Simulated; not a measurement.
# States layer by layer in Sc/Ta(110)

The density of states of Sc/Ta(110), projected onto the atoms of each layer (PBE, 6 × 6 k-points in the plane). Symbols along the top name the layers, the dashed line is the Fermi level. The brightest or darkest 1 % of values share one colour.

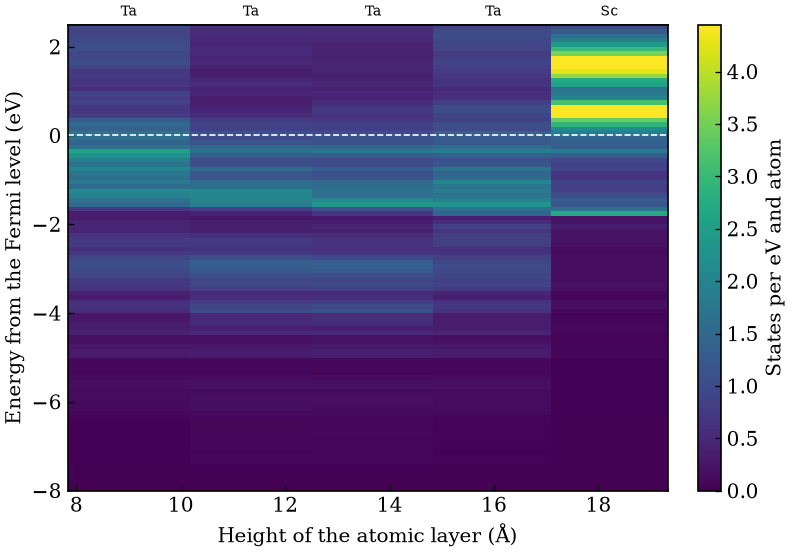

Within 1 eV of the Fermi level the Sc layer at 18.2 Å (one atom a cell, where full layers have four) has the most states, 2.20 per eV and atom, and the Ta layers at 11.3 and 13.7 Å the fewest, 0.94. There is one Sc atom to 31.0 Å² of surface. Sc sits on the upper face alone. The lower face is bare. Only some of the empty bands were computed, so the map stops below the last of them and may lack states near its top. Spin–orbit coupling is left out.

Run time: 3.6 min on 4 threads of AMD EPYC 9R45 (Zen 5), shared host (relaxation of atoms and DOS, PBE, ScTa16, 17 atoms, k-mesh 6×6×1, cutoff 420 eV).
